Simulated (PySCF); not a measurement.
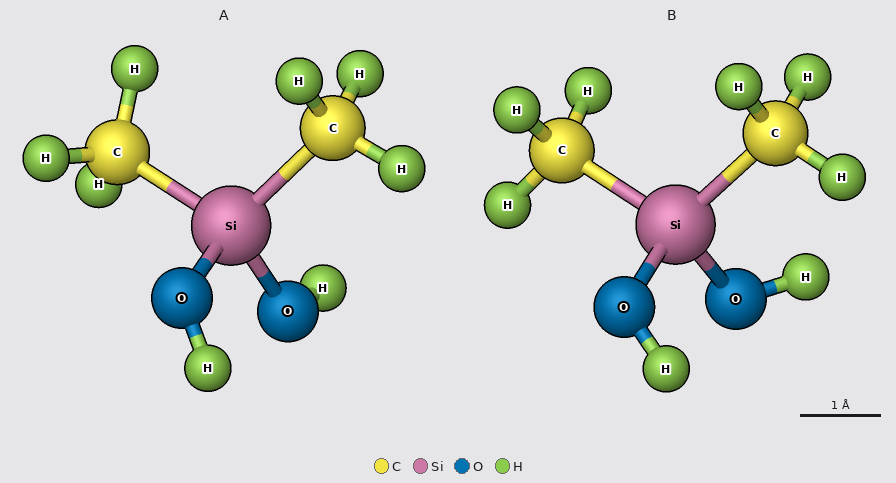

Two geometries of C2H8O2Si, drawn at one scale. One is the start of a relaxation, the other its converged end. Style: ball-and-stick. Shown at a tilt.

Computed with PBE0-D3(BJ)/def2-SVP geometry optimisation, gas phase in PySCF 2.14.0, density-fitted response routines. 

Question: Which one is relaxed?

Answer: Structure B is the relaxed one. The start comes from GFN2-xTB. The largest move after the best rigid fit is that of an H atom, 0.75 Å. By element the largest moves are H 0.75 Å, O 0.28 Å, Si 0.10 Å, C 0.09 Å. Near-neighbour distances that change, for instance: C–Si 1.901 → 1.858 Å, O–Si 1.627 → 1.665 Å, O–Si 1.644 → 1.673 Å, C–H 1.085 → 1.101 Å. Among the angles between lasting bonds that change: Si–O–H 120.4° → 116.2°, Si–O–H 119.1° → 115.1°, O–Si–O 104.2° → 107.0°. Among other motions, groups turn about O–Si by about 45°, C–Si by about 45°. After 16 geometry steps the energy has fallen by 3.34 kcal/mol. The largest force component goes from 1.5 to 0.023 eV/Å. The forces were under the threshold at step 14 (counted from 0), but the run went on from there.

Cost: the PBE0-D3(BJ)/def2-SVP geometry optimisation behind this (13 atoms in its input) took 58 s (wall time) on one thread (processor not recorded).
